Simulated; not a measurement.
## Run report: Ga$_{31}$FeAs$_{32}$, geometry relaxation (part 1 of 2)

- system: Ga$_{31}$FeAs$_{32}$ (defect cell, 64 atoms in the cell)
- method: DFT, PBEsol, PAW, plane waves

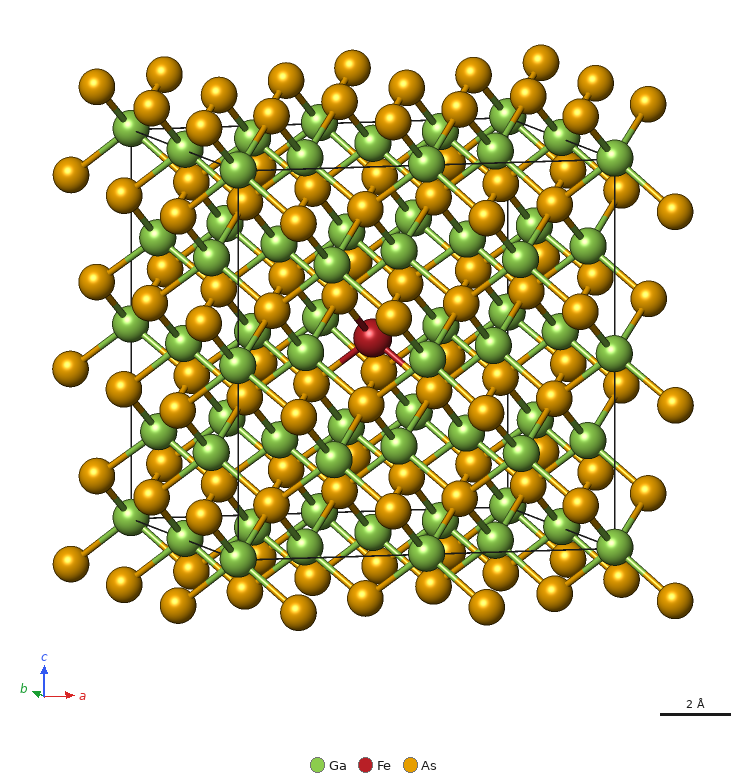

*The structure as given in the input (ball-and-stick view of the cell of the calculation, seen slightly off an axis; bonded neighbours outside the cell are drawn too).*

Near neighbours in the crystal (not all of them lie inside the picture): Ga has 4 As at 2.39 to 2.52 Å; Fe has 4 As at 2.39 to 2.50 Å; As has 4 Ga at 2.39 to 2.52 Å; As has 1 Fe at 2.39 to 2.50 Å and 3 Ga at 2.40 to 2.49 Å.

Summary

| quantity | value |
| --- | --- |
| outcome | converged |
| electrons treated | 899 |
| free energy | −274523.0389 eV |
| Fermi energy | 8.035 eV |
| net moment of the cell | 5.00 μB |
| largest force (length of the vector) at the end | 0.027 eV/Å |
| hardware | 1 × NVIDIA H100 80GB HBM3, 11 threads of AMD EPYC, 163 GiB of memory available, shared host |
| wall time | 14 s (CPU time 26 s) |
| peak memory | 1.8 GiB |

Remarks

The k-point mesh is coarse for a cell of this size, so the results may not be converged.

Input file
```yaml
crystal:
  lattice:
    - [11.320000, 0.000000, 0.000000]
    - [0.000000, 11.320000, 0.000000]
    - [0.000000, 0.000000, 11.320000]
  atoms:
    - { symbol: Ga, position: [0.999402, 0.997414, 0.003238] }
    - { symbol: Ga, position: [0.998954, 0.000886, 0.500375] }
    - { symbol: Ga, position: [0.001558, 0.500847, 0.002633] }
    - { symbol: Ga, position: [0.998466, 0.504155, 0.503291] }
    - { symbol: Ga, position: [0.500499, 0.001219, 0.002744] }
    - { symbol: Ga, position: [0.502922, 0.999283, 0.501409] }
    - { symbol: Ga, position: [0.499835, 0.499896, 0.002920] }
    - { symbol: Ga, position: [0.248204, 0.250331, 0.000050] }
    - { symbol: Ga, position: [0.249449, 0.247206, 0.499766] }
    - { symbol: Ga, position: [0.250687, 0.746870, 0.997708] }
    - { symbol: Ga, position: [0.252378, 0.752787, 0.500177] }
    - { symbol: Ga, position: [0.753161, 0.247830, 0.002077] }
    - { symbol: Ga, position: [0.749060, 0.251540, 0.502262] }
    - { symbol: Ga, position: [0.750560, 0.751642, 0.998820] }
    - { symbol: Ga, position: [0.751048, 0.748524, 0.500131] }
    - { symbol: Ga, position: [0.254598, 0.000117, 0.250649] }
    - { symbol: Ga, position: [0.249974, 0.002078, 0.750854] }
    - { symbol: Ga, position: [0.252119, 0.498809, 0.248697] }
    - { symbol: Ga, position: [0.250358, 0.498973, 0.751918] }
    - { symbol: Ga, position: [0.751044, 0.997521, 0.251789] }
    - { symbol: Ga, position: [0.748951, 0.997439, 0.750429] }
    - { symbol: Ga, position: [0.748545, 0.500857, 0.250569] }
    - { symbol: Ga, position: [0.749911, 0.497239, 0.749428] }
    - { symbol: Ga, position: [0.998658, 0.247037, 0.250762] }
    - { symbol: Ga, position: [0.999340, 0.246834, 0.750913] }
    - { symbol: Ga, position: [0.001462, 0.747488, 0.250615] }
    - { symbol: Ga, position: [0.999103, 0.748209, 0.748970] }
    - { symbol: Ga, position: [0.498101, 0.250398, 0.251502] }
    - { symbol: Ga, position: [0.498493, 0.249823, 0.752818] }
    - { symbol: Ga, position: [0.500120, 0.749400, 0.247697] }
    - { symbol: Ga, position: [0.501099, 0.748543, 0.748477] }
    - { symbol: Fe, position: [0.499941, 0.501905, 0.502225], spin: 5 }
    - { symbol: As, position: [0.123993, 0.125038, 0.124282] }
    - { symbol: As, position: [0.125949, 0.125931, 0.624193] }
    - { symbol: As, position: [0.126245, 0.622703, 0.125208] }
    - { symbol: As, position: [0.126837, 0.627062, 0.626112] }
    - { symbol: As, position: [0.622969, 0.123221, 0.126323] }
    - { symbol: As, position: [0.627953, 0.125894, 0.627200] }
    - { symbol: As, position: [0.624810, 0.623621, 0.128283] }
    - { symbol: As, position: [0.620532, 0.623846, 0.625016] }
    - { symbol: As, position: [0.375682, 0.374844, 0.126820] }
    - { symbol: As, position: [0.375682, 0.372819, 0.627060] }
    - { symbol: As, position: [0.375603, 0.873864, 0.128105] }
    - { symbol: As, position: [0.376724, 0.872522, 0.623990] }
    - { symbol: As, position: [0.876176, 0.373089, 0.125716] }
    - { symbol: As, position: [0.872145, 0.376522, 0.624348] }
    - { symbol: As, position: [0.873368, 0.873736, 0.127025] }
    - { symbol: As, position: [0.873538, 0.877291, 0.625072] }
    - { symbol: As, position: [0.375136, 0.123399, 0.375157] }
    - { symbol: As, position: [0.372690, 0.123395, 0.877317] }
    - { symbol: As, position: [0.372624, 0.625798, 0.374950] }
    - { symbol: As, position: [0.375303, 0.625036, 0.877105] }
    - { symbol: As, position: [0.874241, 0.123420, 0.375466] }
    - { symbol: As, position: [0.875988, 0.125021, 0.873884] }
    - { symbol: As, position: [0.874166, 0.624689, 0.376367] }
    - { symbol: As, position: [0.875824, 0.627607, 0.873628] }
    - { symbol: As, position: [0.123554, 0.372566, 0.375604] }
    - { symbol: As, position: [0.124352, 0.374235, 0.876343] }
    - { symbol: As, position: [0.126070, 0.876759, 0.377008] }
    - { symbol: As, position: [0.123519, 0.871379, 0.875035] }
    - { symbol: As, position: [0.625620, 0.371152, 0.376418] }
    - { symbol: As, position: [0.625913, 0.376913, 0.873573] }
    - { symbol: As, position: [0.623437, 0.878076, 0.371781] }
    - { symbol: As, position: [0.625347, 0.878043, 0.873239] }
  symmetry: { detect: false }
kpoints:
  mp_grid: { grid: [1, 1, 1], shift: [0.25, 0.25, 0.25] }
hamiltonian:
  xc: pbesol
magnetization:
  spin_polarized: true
scf:
  occupations: { method: fermi_dirac, width: 0.01 }
relax:
  f_tol: 0.03
  max_steps: 80
  escape_saddle: false
  adjacent_minimum: "off"
output:
  forces: true
  eigenvalues: true
  populations: true
```

Run as:
```bash
dft run in.yaml --threads 11 --pin off --max-ram 154850MiB --runs-dir r --events-out ev --progress --plain --backend cuda --devices 0, --max-vram 75GiB
```

The program's output
```
Pseudopotentials: kind: paw
Functional definition: PBEsol
  exchange = pbesol_x
  correlation = pbesol_c
Crystal: 64 atoms, lattice volume = 1450.572 Å³
Basis set: ecut = 420 eV, 28353 PW (Γ), exchange–correlation on 160×160×160 points (8 copies of the dense FFT grid, shifted against one another)
Bands: 543, of which v1, the nominal top of the filled ones, is band 450 counted from 1 (449 counted from 0)
Symmetry: 1 space group operations
k-points: 1
Non-local potential: Ga, projectors of the file, l = 0: 2, l = 1: 2, l = 2: 3, l = 3: 1
Non-local potential: Fe, projectors of the file, l = 0: 3, l = 1: 2, l = 2: 3, l = 3: 1
Non-local potential: As, projectors of the file, l = 0: 2, l = 1: 2, l = 2: 3, l = 3: 1
PAW form: soft (Blöchl's): semilocal exchange-correlation on the pseudo side does not see the compensation charge
PAW frozen core: Ga, regenerated for the run's functional, and the local potential with it (the file was generated under x = pbe(κ = 0.804, μ = 0.2195149727645171), c = pbe(β = 0.06672455060314922))
PAW frozen core: Fe, regenerated for the run's functional, and the local potential with it (the file was generated under x = pbe(κ = 0.804, μ = 0.2195149727645171), c = pbe(β = 0.06672455060314922))
PAW frozen core: As, regenerated for the run's functional, and the local potential with it (the file was generated under x = pbe(κ = 0.804, μ = 0.2195149727645171), c = pbe(β = 0.06672455060314922))
PAW one-centre angular grid: Ga, 590 points (default); XC on 64 Gauss nodes
PAW one-centre angular grid: Fe, 590 points (default); XC on 64 Gauss nodes
PAW one-centre angular grid: As, 590 points (default); XC on 64 Gauss nodes
Initial density: superposition of atomic densities (chi_scale 0.1, normalization cell)
Starting moments: Σ|m| = 5 μB on 1 of 64 sites
Initial wavefunctions: pseudopotential atomic-orbital guess
Functional: x = pbesol(κ = 0.804, μ = 0.12345679012345678), c = pbesol(β = 0.046)
iter 1 solved again at ethr=2.26e-3 eV; its pass at ethr=3.10e-3 eV (dr2=2.03e1 eV) is discarded
SCF iter   1: F=—  HF=-274527.632345 eV  |F-HF|=—  |Δ(HF+E_count)|=         —  Δρ=1.83e-2 (↑1.82e-2 ↓1.83e-2)  dr2=2.04e1  dr2_m=4.24e-2  M=5.000 μB ∫|m|=5.015 μB  β_m=0.30  ethr=2.26e-3  ⟨swp⟩=1.0  Hψ=4855  notcnv=0
Mixer restart at iter 1: flushing history
preconditioner: auto → Resta (q_TF=auto, 2.519 Å⁻¹)  ε∞=3.8  [insulator: Δε(μ)=0.374 eV  Ē_g=13.821 eV  σ=0.010 eV  W_gap=1.00  n_scr=388 (ndim 8)  ℏωp=23.3 eV  f_vac=0.001  D(μ)=0.00/eV (n_scr^D=0)  ε∞_Penn≈3.8]
spin=Collinear: Resta preconditioning applied to the charge; magnetization (m = ρ↑ − ρ↓) channel mixes plain (no charge-response kernel on spin).
SCF iter   2: F=—  HF=-274524.495861 eV  |F-HF|=—  |Δ(HF+E_count)|=    3.14e0  Δρ=1.34e-2 (↑1.34e-2 ↓1.33e-2)  dr2=9.82e0  dr2_m=2.92e-2  M=5.000 μB ∫|m|=5.019 μB  β_m=0.57  ethr=2.26e-3  ⟨swp⟩=2.0  Hψ=1273  notcnv=0
SCF iter   3: F=—  HF=-274522.862449 eV  |F-HF|=—  |Δ(HF+E_count)|=    1.63e0  Δρ=6.12e-3 (↑6.12e-3 ↓4.36e-3)  dr2=1.35e0  dr2_m=2.42e-2  M=5.000 μB ∫|m|=5.042 μB  β_m=0.54  ethr=1.09e-3  ⟨swp⟩=2.5  Hψ=2164  notcnv=0  defer=176
SCF iter   4: F=—  HF=-274522.568433 eV  |F-HF|=—  |Δ(HF+E_count)|=   2.94e-1  Δρ=3.32e-3 (↑1.29e-3 ↓3.32e-3)  dr2=3.38e-1  dr2_m=2.37e-2  M=4.998 μB ∫|m|=5.042 μB  β_m=0.59  ethr=1.50e-4  ⟨swp⟩=2.5  Hψ=2083  notcnv=0  defer=176
SCF iter   5: F=—  HF=-274522.583237 eV  |F-HF|=—  |Δ(HF+E_count)|=   1.48e-2  Δρ=1.33e-3 (↑1.33e-3 ↓7.50e-4)  dr2=4.93e-2  dr2_m=5.07e-3  M=5.000 μB ∫|m|=5.049 μB  β_m=0.60  ethr=3.76e-5  ⟨swp⟩=2.5  Hψ=1999  notcnv=0  defer=176
SCF iter   6: F=—  HF=-274522.585366 eV  |F-HF|=—  |Δ(HF+E_count)|=         —  Δρ=3.86e-4 (↑3.86e-4 ↓2.42e-4)  dr2=4.84e-3  dr2_m=1.73e-4  M=5.000 μB ∫|m|=5.050 μB  β_m=0.60  ethr=5.49e-6  ⟨swp⟩=2.5  Hψ=2164  notcnv=0  defer=176
SCF iter   7: F=—  HF=-274522.587773 eV  |F-HF|=—  |Δ(HF+E_count)|=   2.41e-3  Δρ=2.14e-4 (↑1.80e-4 ↓2.14e-4)  dr2=2.21e-3  dr2_m=1.41e-5  M=5.000 μB ∫|m|=5.051 μB  β_m=0.80  ethr=5.38e-7  ⟨swp⟩=2.0  Hψ=1985  notcnv=0  defer=176
SCF iter   8: F=—  HF=-274522.589119 eV  |F-HF|=—  |Δ(HF+E_count)|=   1.35e-3  Δρ=5.79e-5 (↑5.26e-5 ↓5.79e-5)  dr2=1.71e-4  dr2_m=7.42e-6  M=5.000 μB ∫|m|=5.050 μB  β_m=0.74  ethr=2.46e-7  ⟨swp⟩=2.0  Hψ=1990  notcnv=0  defer=176
SCF iter   9: F=—  HF=-274522.589215 eV  |F-HF|=—  |Δ(HF+E_count)|=   9.61e-5  Δρ=2.83e-5 (↑2.83e-5 ↓2.13e-5)  dr2=3.17e-5  dr2_m=2.86e-7  M=5.000 μB ∫|m|=5.050 μB  β_m=0.81  ethr=1.90e-8  ⟨swp⟩=2.0  Hψ=1988  notcnv=0  defer=176
SCF iter  10: F=—  HF=-274522.589225 eV  |F-HF|=—  |Δ(HF+E_count)|=   9.57e-6  Δρ=8.68e-6 (↑8.68e-6 ↓3.30e-6)  dr2=1.43e-6  dr2_m=1.87e-7  M=5.000 μB ∫|m|=5.050 μB  β_m=0.80  ethr=3.52e-9  ⟨swp⟩=2.0  Hψ=1986  notcnv=0  defer=176
SCF iter  11: F=-274522.589224 eV  HF=-274522.589225 eV  |F-HF|=1.91e-6  |Δ(HF+E_count)|=   5.34e-7  Δρ=8.52e-6 (↑1.68e-6 ↓8.52e-6)  dr2=1.98e-6  dr2_m=2.36e-7  M=5.000 μB ∫|m|=5.050 μB  ethr=1.59e-10  ⟨swp⟩=8.0  Hψ=5477  notcnv=0
SCF 1 converged in 11 iterations: F = -274522.589224 eV  dr2 = 1.98e-6
  greatest PAW one-centre occupation: 1.003 electrons in one spin orbital (limit 2), on the Fe atom at site 31 (counted from 0), in its partial waves of l = 1
relax step   1: F+E_penalty+E_count = -274522.58922353 eV  Δ(F+E_penalty+E_count) = +0.000e0 eV  max|allowed force component| = 7.292e-1 eV/Å  Δτ_max = 0.0000 Å  (11 SCF iters, dr2 threshold 2.25e-5 eV, accepted)
Initial density: handed on by an earlier stage of this run
Starting moments: Σ|m| = 5 μB on 1 of 64 sites; this step starts from the density that it was given
Initial wavefunctions: those handed on with the density
iter 1 solved again at ethr=1.13e-5 eV; its pass at ethr=3.10e-3 eV (dr2=1.02e-1 eV) is discarded
SCF iter   1: F=—  HF=-274522.999311 eV  |F-HF|=—  |Δ(HF+E_count)|=         —  Δρ=2.45e-3 (↑2.39e-3 ↓2.45e-3)  dr2=1.05e-1  dr2_m=4.98e-2  M=4.998 μB ∫|m|=5.048 μB  β_m=0.30  ethr=1.13e-5  ⟨swp⟩=2.0  Hψ=3079  notcnv=0  defer=176
preconditioner: auto → Resta (q_TF=auto, 2.519 Å⁻¹)  ε∞=3.7  [insulator: Δε(μ)=0.150 eV  Ē_g=14.236 eV  σ=0.010 eV  W_gap=1.00  n_scr=388 (ndim 8)  ℏωp=23.3 eV  f_vac=0.072  D(μ)=0.19/eV (n_scr^D=0)  ε∞_Penn≈3.7]
spin=Collinear: Resta preconditioning applied to the charge; magnetization (m = ρ↑ − ρ↓) channel mixes plain (no charge-response kernel on spin).
SCF iter   2: F=—  HF=-274523.004491 eV  |F-HF|=—  |Δ(HF+E_count)|=   5.18e-3  Δρ=1.73e-3 (↑1.72e-3 ↓1.73e-3)  dr2=4.79e-2  dr2_m=2.50e-2  M=4.998 μB ∫|m|=5.049 μB  β_m=0.64  ethr=1.13e-5  ⟨swp⟩=2.0  Hψ=1164  notcnv=0  defer=176
SCF iter   3: F=—  HF=-274523.008700 eV  |F-HF|=—  |Δ(HF+E_count)|=   4.21e-3  Δρ=4.24e-4 (↑2.11e-4 ↓4.24e-4)  dr2=6.49e-3  dr2_m=2.59e-4  M=4.996 μB ∫|m|=5.048 μB  β_m=0.57  ethr=5.33e-6  ⟨swp⟩=3.0  Hψ=2000  notcnv=0  defer=176
SCF iter   4: F=—  HF=-274523.008176 eV  |F-HF|=—  |Δ(HF+E_count)|=   5.24e-4  Δρ=2.19e-4 (↑1.52e-4 ↓2.19e-4)  dr2=1.90e-3  dr2_m=3.12e-5  M=4.998 μB ∫|m|=5.051 μB  β_m=0.50  ethr=7.22e-7  ⟨swp⟩=2.5  Hψ=1999  notcnv=0  defer=176
SCF iter   5: F=—  HF=-274523.008188 eV  |F-HF|=—  |Δ(HF+E_count)|=   1.26e-5  Δρ=7.62e-5 (↑4.47e-5 ↓7.62e-5)  dr2=2.05e-4  dr2_m=8.80e-6  M=4.997 μB ∫|m|=5.050 μB  β_m=0.64  ethr=2.11e-7  ⟨swp⟩=2.0  Hψ=1990  notcnv=0  defer=176
relax step   2: F+E_penalty+E_count = -274523.00822002 eV  Δ(F+E_penalty+E_count) = -4.190e-1 eV  max|allowed force component| = 1.751e-1 eV/Å  Δτ_max = 0.0749 Å  (8 SCF iters, dr2 threshold 3.32e-5 eV, accepted)
preconditioner: auto → Resta (q_TF=auto, 2.519 Å⁻¹)  ε∞=3.7  [insulator: Δε(μ)=0.149 eV  Ē_g=14.232 eV  σ=0.010 eV  W_gap=1.00  n_scr=388 (ndim 8)  ℏωp=23.3 eV  f_vac=0.072  D(μ)=0.20/eV (n_scr^D=0)  ε∞_Penn≈3.7]
spin=Collinear: Resta preconditioning applied to the charge; magnetization (m = ρ↑ − ρ↓) channel mixes plain (no charge-response kernel on spin).
SCF iter   6: F=—  HF=-274523.027234 eV  |F-HF|=—  |Δ(HF+E_count)|=   7.67e-7  Δρ=1.11e-5 (↑1.04e-5 ↓1.11e-5)  dr2=2.43e-6  dr2_m=1.28e-6  M=4.997 μB ∫|m|=5.052 μB  β_m=0.84  ethr=3.08e-9  ⟨swp⟩=2.0  Hψ=1987  notcnv=0  defer=176
SCF iter   7: F=—  HF=-274523.027235 eV  |F-HF|=—  |Δ(HF+E_count)|=   9.75e-7  Δρ=4.65e-6 (↑4.65e-6 ↓2.54e-6)  dr2=4.39e-7  dr2_m=5.26e-8  M=4.997 μB ∫|m|=5.052 μB  β_m=0.83  ethr=2.70e-10  ⟨swp⟩=2.5  Hψ=2061  notcnv=0  defer=176
SCF iter   8: F=-274523.027235 eV  HF=-274523.027235 eV  |F-HF|=1.46e-7  |Δ(HF+E_count)|=   1.10e-7  Δρ=2.26e-6 (↑6.28e-7 ↓2.26e-6)  dr2=1.34e-7  dr2_m=1.75e-8  M=4.997 μB ∫|m|=5.052 μB  ethr=4.88e-11  ⟨swp⟩=7.5  Hψ=4483  notcnv=0
SCF 3 converged in 8 iterations: F = -274523.027235 eV  dr2 = 1.34e-7
relax step   3: F+E_penalty+E_count = -274523.02723496 eV  Δ(F+E_penalty+E_count) = -1.901e-2 eV  max|allowed force component| = 1.526e-1 eV/Å  Δτ_max = 0.0926 Å  (8 SCF iters, dr2 threshold 1.92e-6 eV, accepted)
SCF iter   1: F=—  HF=-274523.018268 eV  |F-HF|=—  |Δ(HF+E_count)|=         —  Δρ=1.98e-3 (↑1.98e-3 ↓1.91e-3)  dr2=1.08e-2  dr2_m=4.54e-2  M=4.995 μB ∫|m|=5.049 μB  β_m=0.65  ethr=1.08e-5  ⟨swp⟩=4.5  Hψ=2315  notcnv=0  defer=176
preconditioner: auto → Resta (q_TF=auto, 2.519 Å⁻¹)  ε∞=3.7  [insulator: Δε(μ)=0.132 eV  Ē_g=14.236 eV  σ=0.010 eV  W_gap=1.00  n_scr=388 (ndim 8)  ℏωp=23.3 eV  f_vac=0.072  D(μ)=0.50/eV (n_scr^D=0)  ε∞_Penn≈3.7]
spin=Collinear: Resta preconditioning applied to the charge; magnetization (m = ρ↑ − ρ↓) channel mixes plain (no charge-response kernel on spin).
SCF iter   2: F=—  HF=-274523.036186 eV  |F-HF|=—  |Δ(HF+E_count)|=   1.79e-2  Δρ=7.36e-4 (↑6.98e-4 ↓7.36e-4)  dr2=1.68e-3  dr2_m=6.05e-3  M=4.996 μB ∫|m|=5.050 μB  β_m=0.65  ethr=1.20e-6  ⟨swp⟩=2.5  Hψ=2160  notcnv=0  defer=176
SCF iter   3: F=—  HF=-274523.038952 eV  |F-HF|=—  |Δ(HF+E_count)|=   2.77e-3  Δρ=4.79e-5 (↑3.97e-5 ↓4.79e-5)  dr2=1.24e-4  dr2_m=4.14e-6  M=4.996 μB ∫|m|=5.050 μB  β_m=0.63  ethr=1.87e-7  ⟨swp⟩=2.5  Hψ=1991  notcnv=0  defer=176
SCF iter   4: F=—  HF=-274523.038937 eV  |F-HF|=—  |Δ(HF+E_count)|=   1.45e-5  Δρ=2.35e-5 (↑2.35e-5 ↓2.21e-5)  dr2=1.92e-5  dr2_m=1.11e-6  M=4.996 μB ∫|m|=5.050 μB  β_m=0.73  ethr=1.38e-8  ⟨swp⟩=2.0  Hψ=1990  notcnv=0  defer=176
SCF iter   5: F=—  HF=-274523.038943 eV  |F-HF|=—  |Δ(HF+E_count)|=   5.50e-6  Δρ=1.19e-5 (↑1.19e-5 ↓8.32e-6)  dr2=3.95e-6  dr2_m=2.46e-7  M=4.996 μB ∫|m|=5.050 μB  β_m=0.67  ethr=2.14e-9  ⟨swp⟩=2.0  Hψ=1987  notcnv=0  defer=176
SCF iter   6: F=—  HF=-274523.038942 eV  |F-HF|=—  |Δ(HF+E_count)|=   3.73e-7  Δρ=3.17e-6 (↑2.51e-6 ↓3.17e-6)  dr2=4.73e-7  dr2_m=1.19e-8  M=4.996 μB ∫|m|=5.050 μB  β_m=0.71  ethr=4.40e-10  ⟨swp⟩=2.0  Hψ=1987  notcnv=0  defer=176
SCF iter   7: F=-274523.038942 eV  HF=-274523.038942 eV  |F-HF|=3.60e-7  |Δ(HF+E_count)|=   2.27e-7  Δρ=4.31e-6 (↑1.01e-6 ↓4.31e-6)  dr2=4.47e-7  dr2_m=7.88e-8  M=4.996 μB ∫|m|=5.050 μB  ethr=5.26e-11  ⟨swp⟩=7.0  Hψ=4588  notcnv=0
SCF 4 converged in 7 iterations: F = -274523.038942 eV  dr2 = 4.47e-7
relax step   4: F+E_penalty+E_count = -274523.03894210 eV  Δ(F+E_penalty+E_count) = -1.171e-2 eV  max|allowed force component| = 2.684e-2 eV/Å  Δτ_max = 0.0592 Å  (7 SCF iters, dr2 threshold 1.45e-6 eV, accepted)
iter 1 solved again at ethr=5.80e-12 eV; its pass at ethr=3.10e-3 eV (dr2=5.22e-8 eV) is discarded
SCF iter   1: F=—  HF=-274523.038942 eV  |F-HF|=—  |Δ(HF+E_count)|=         —  Δρ=1.23e-6 (↑1.23e-6 ↓1.01e-6)  dr2=4.63e-8  dr2_m=8.34e-9  M=4.996 μB ∫|m|=5.050 μB  β_m=0.65  ethr=5.80e-12  ⟨swp⟩=2.0  Hψ=3415  notcnv=0
preconditioner: auto → Resta (q_TF=auto, 2.519 Å⁻¹)  ε∞=3.7  [insulator: Δε(μ)=0.137 eV  Ē_g=14.232 eV  σ=0.010 eV  W_gap=1.00  n_scr=388 (ndim 8)  ℏωp=23.3 eV  f_vac=0.072  D(μ)=0.42/eV (n_scr^D=0)  ε∞_Penn≈3.7]
spin=Collinear: Resta preconditioning applied to the charge; magnetization (m = ρ↑ − ρ↓) channel mixes plain (no charge-response kernel on spin).
SCF iter   2: F=—  HF=-274523.038942 eV  |F-HF|=—  |Δ(HF+E_count)|=   1.62e-8  Δρ=6.86e-7 (↑4.55e-7 ↓6.86e-7)  dr2=1.93e-8  dr2_m=1.71e-9  M=4.996 μB ∫|m|=5.050 μB  β_m=0.56  ethr=5.15e-12  ⟨swp⟩=2.0  Hψ=1987  notcnv=0
SCF iter   3: F=-274523.038942 eV  HF=-274523.038942 eV  |F-HF|=6.60e-8  |Δ(HF+E_count)|=   1.24e-8  Δρ=1.86e-6 (↑3.69e-7 ↓1.86e-6)  dr2=8.21e-8  dr2_m=1.42e-8  M=4.996 μB ∫|m|=5.050 μB  ethr=2.15e-12  ⟨swp⟩=1.0  Hψ=3081  notcnv=0
SCF 5 converged in 3 iterations: F = -274523.038942 eV  dr2 = 8.21e-8
relax step   5: F+E_penalty+E_count = -274523.03894240 eV  Δ(F+E_penalty+E_count) = -3.002e-7 eV  max|allowed force component| = 2.684e-2 eV/Å  Δτ_max = 0.0000 Å  (3 SCF iters, accepted)
```

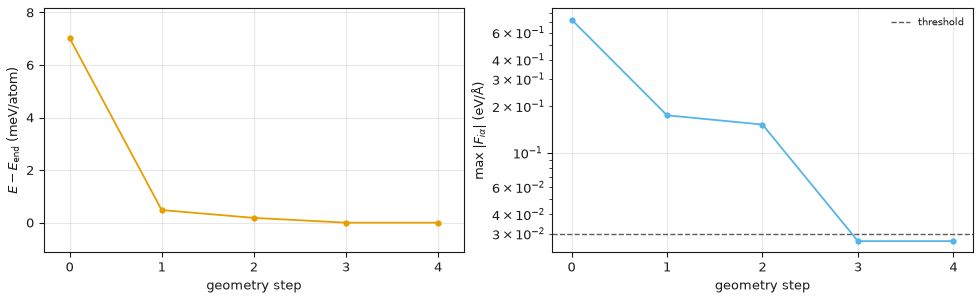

*Progress of the relaxation, step by step (the first geometry is step 0 here and step 1 in the log).*
